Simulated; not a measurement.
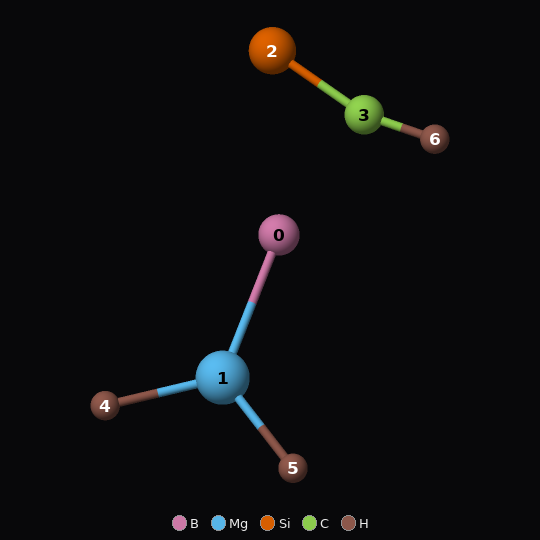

Starting geometry of the run. Atoms are numbered from 0, in the order of the input.

Input:

```yaml
crystal:
  periodic: [false, false, false]
  atoms:
    - {symbol: B, position_ang: [0.018843, -0.196853, -0.155092]}
    - {symbol: Mg, position_ang: [-1.107336, 1.742470, 0.217582]}
    - {symbol: Si, position_ang: [0.718171, -2.542136, -1.467137]}
    - {symbol: C, position_ang: [1.332730, -1.897031, -0.073869]}
    - {symbol: H, position_ang: [-2.344563, 2.327907, -0.824019]}
    - {symbol: H, position_ang: [-0.809116, 2.767482, 1.566216]}
    - {symbol: H, position_ang: [1.908573, -1.717259, 0.828522]}
basis:
  gaussian: {orbitals: def2-SVP}
hamiltonian: {xc: pbe, dispersion: d4}
relax: {f_tol: 0.03, max_steps: 250}
```

Command:

```sh
dft run in.yaml --threads 2 --pin off --events-out ev --progress --plain --max-ram 4352MiB
```

Output (its end):

```
861 factors; their error is unknown
mean field -15066.61499273 eV, -553.6878884644 hartree, gradient 9.7e-6 eV, S^2 0.000000; 1 other end points of the search recorded, 0 dependent functions left out
the calculation of the forces begins
reference -15066.61503966 eV, -553.6878901890 hartree; 20, 20 occupied and 59, 59 virtual orbitals, 861 factors
Total energy: -15066.78376957 eV, -553.6940908989 hartree
Atom 0 at     0.340374     0.100193     0.529893 Å, force    -0.005150     0.004349    -0.001077 eV/Å
Atom 1 at    -1.370921     1.080300    -0.743944 Å, force     0.002364    -0.003090    -0.000823 eV/Å
Atom 2 at     0.038518    -1.196305    -1.077445 Å, force     0.003070    -0.005807    -0.001009 eV/Å
Atom 3 at     1.110482    -1.115642     0.376293 Å, force    -0.026062     0.028058    -0.006512 eV/Å
Atom 4 at    -2.531089     2.272187    -1.110341 Å, force    -0.001040     0.000806    -0.000684 eV/Å
Atom 5 at     0.223991     1.057567     1.281144 Å, force     0.003574    -0.000451     0.004105 eV/Å
Atom 6 at     1.905948    -1.713720     0.836603 Å, force     0.023243    -0.023864     0.006000 eV/Å
Dipole moment:     0.052231    -0.026430     0.041921 e Å
```

A run of the calculation behind this (7 atoms in its input) took 32 s of wall time on 2 threads of Arm Neoverse V2. The host was shared, so the time is rough. The program was a development build.
